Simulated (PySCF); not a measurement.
## Electronic structure of C$_{3}$H$_{9}$FGe in real space

Input file:

```
{"job": {"kind": "uv", "xc": "CAM-B3LYP", "basis": "def2-SVPD", "nstates": 8, "ntriplets": 3}, "charge": 0, "multiplicity": 1}
C      2.379091     0.056329     0.252998
Ge     0.523400     0.195692     0.884449
C     -0.737068    -0.289331    -0.594563
C     -2.203152    -0.077649    -0.279891
F     -0.377866     0.525453    -1.668977
H      2.624388    -0.974747     0.009926
H      3.081023     0.406798     1.004942
H      2.506367     0.658199    -0.643443
H      0.258502    -0.705900     2.063011
H      0.197653     1.594749     1.329303
H     -0.567327    -1.312818    -0.947580
H     -2.490988    -0.734427     0.537388
H     -2.373940     0.954277     0.019763
H     -2.820760    -0.297097    -1.149417
```

Command:

```sh
OMP_NUM_THREADS=1 python probes_run.py task.json out
```

Geometry: GFN2-xTB.

Theory: PySCF 2.14.0, CAM-B3LYP/def2-SVPD, SCF density, gas phase.

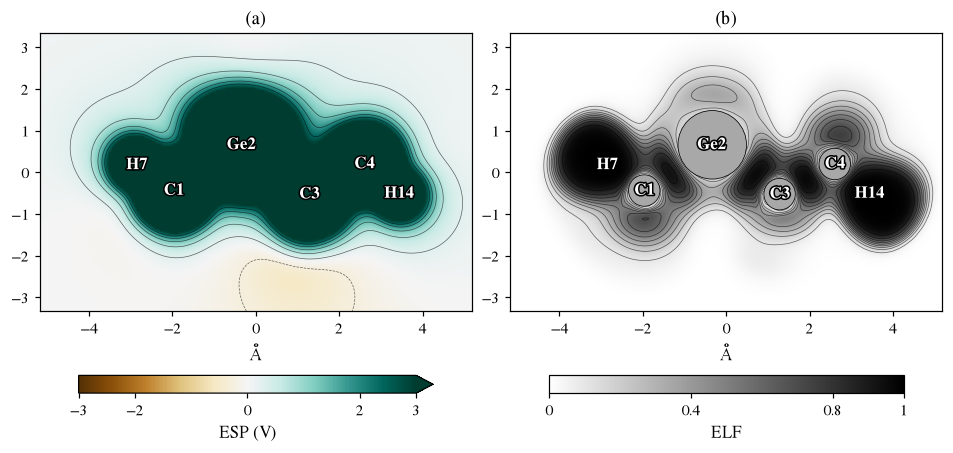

Figure 1. (a) molecular electrostatic potential; (b) electron localisation function on the plane of atoms C1, Ge2 and C3. Grey discs cover the atomic cores in the ELF map.

Q: Describe what can be read from this map.

A: Atoms in the plane: C, Ge and H. C–C (1.51 Å): the ELF peaks at about 0.95 between the atoms; a shared electron pair. C–Ge (1.97 Å): the ELF peaks at about 0.95 in the valence shell of C, 0.7 Å from its nucleus, and is about 0.75 at the midpoint. C–H (1.09 Å): the ELF climbs to about 1 towards the hydrogen, as it does in any bond to H (a covalent bond by its length). In this plane, outside the dense part of the molecule, the potential is most negative (−0.5 V) near F5, which lies off the plane.

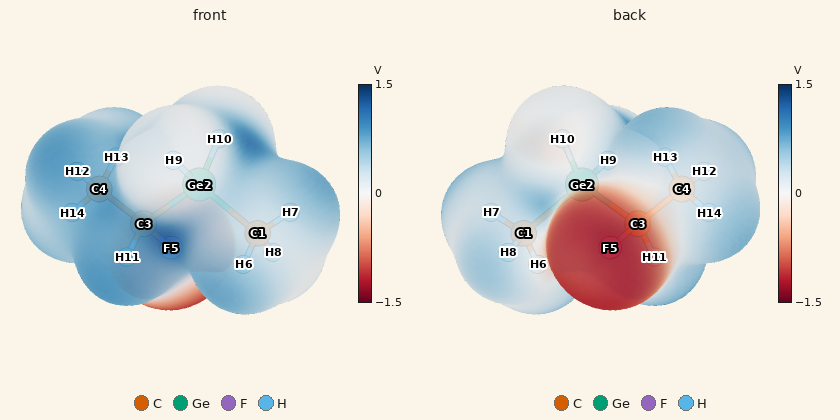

Figure 2. The molecular electrostatic potential painted on the density surface at 0.002 e/bohr³, seen from the front and from behind; the colour scale runs from red (negative) to blue (positive).

Q: Describe the electrostatic potential map.

A: The most negative region (about −1.2 V) lies over F5, the most positive (about +1.1 V) over Ge2.

The TDDFT CAM-B3LYP/def2-SVPD run behind this (14 atoms in its input) took 75 s of wall time on one thread of Arm Neoverse N1, with a peak memory of 0.88 GiB. The host was shared, so the time is rough.
